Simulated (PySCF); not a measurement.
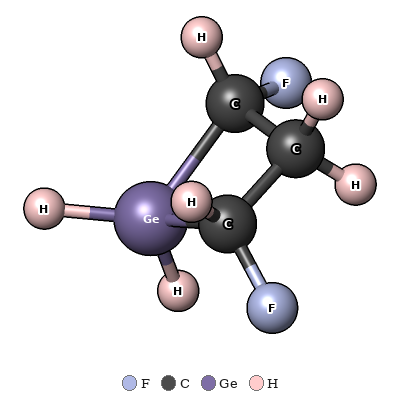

Structure of C₃H₆F₂Ge, SMILES F[C@@H]1C[C@H](F)[GeH2]1, singlet.

Vertical TDDFT excitations, PBE0/def2-SVPD with PySCF 2.14.0, at a GFN2-xTB geometry (no frequency check), gas phase.

### What does its absorption spectrum look like?

The lowest singlet lies at 6.58 eV (188 nm, f = 0.094) (S2 lies within 0.06 eV, too close to order); the brightest of the first 6 is S1 at 6.58 eV (188 nm), f = 0.094, mainly HOMO → LUMO (95 %) (S2 lies within 0.06 eV, too close to order). No singlet lies below 3.1 eV (beyond 400 nm), so at this level no vertical transition falls in the visible.


```csv
state,E (eV),λ (nm),f,main character
S1,6.58,188,0.094,HOMO → LUMO (95 %)
S2,6.60,188,0.013,HOMO−1 → LUMO (70 %)
S3,6.80,182,0.011,HOMO → LUMO+1 (60 %)
S4,7.11,174,0.000,HOMO → LUMO+2 (77 %)
S5,7.33,169,0.019,HOMO−1 → LUMO+1 (78 %)
S6,7.59,163,0.091,HOMO → LUMO+3 (88 %)
```

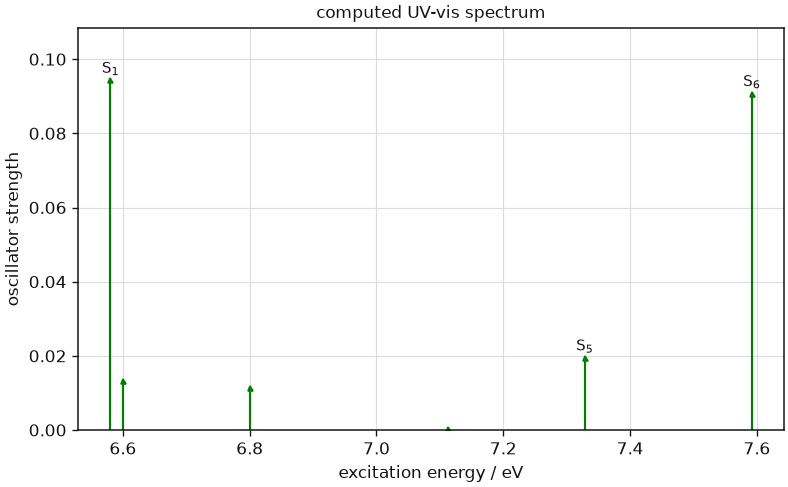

Only the first 6 singlet excitations are included.

Caveats: the tight-binding geometry is rougher than a DFT one and adds to the error; one conformer of a flexible molecule; core orbitals are frozen in the response.

Timing: the TDDFT PBE0/def2-SVPD run behind this (12 atoms in its input) took 35 s of wall time on one thread of Intel Xeon Platinum 8175M, with a peak memory of 0.81 GiB. The host was shared, so the time is rough.
